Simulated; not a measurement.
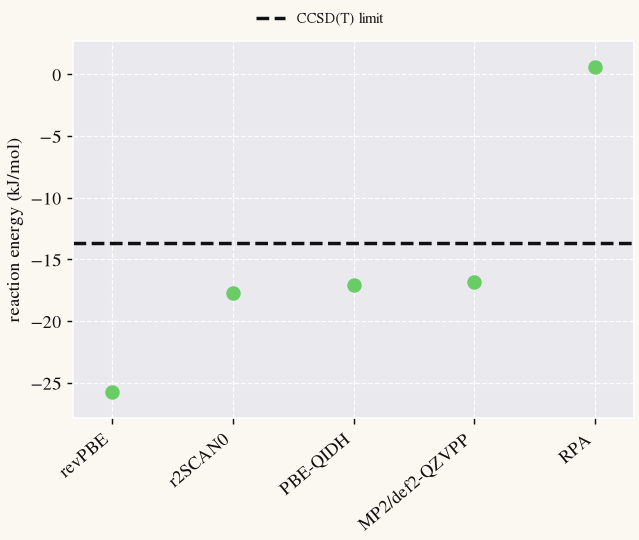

Electronic reaction energy of Si₂NH₃Cl₂F₂ (F[SiH2]N[Si](F)(Cl)Cl) + HI (I) → SiH₂IF (F[SiH2]I) + SiNH₂Cl₂F (N[Si](F)(Cl)Cl) (SMILES in brackets) at several levels (functionals in def2-TZVPP unless a basis is named), isolated molecules at PBE0-D4 triple-zeta geometries, minima by their frequencies, no zero-point or thermal terms. The line is frozen-core CCSD(T) at the basis limit (MP2 extrapolated from triple and quadruple zeta, plus CCSD(T) less MP2 in a smaller set). PBE-QIDH and RPA hold a correlation term that converges slowly with the basis, so part of the distance to the limit is basis error. No dispersion term is added to PBE-QIDH. The distance of MP2/def2-QZVPP to the limit includes basis error. Core potentials past Kr. The limit lies 9.0 kJ/mol from CCSD(T)/def2-TZVPP, so the line itself is uncertain by a part of that.

What do zero-point energy and temperature add?

Zero-point change 10.1 kJ/mol; at 298.15 K and 1 bar the CCSD(T) limit plus thermal terms gives an enthalpy of reaction of −5.5 and a free energy of −11.2 kJ/mol (harmonic PBE0-D4 modes, ideal gas).

What range do the values span, the line included?

From −25.7 kJ/mol (revPBE) to 0.6 kJ/mol (RPA).

Note: outer-core shells are correlated without core-valence functions, which makes the correlated values less sure; spin-orbit coupling is left out, and with I it can shift these values; one conformer of each flexible molecule.
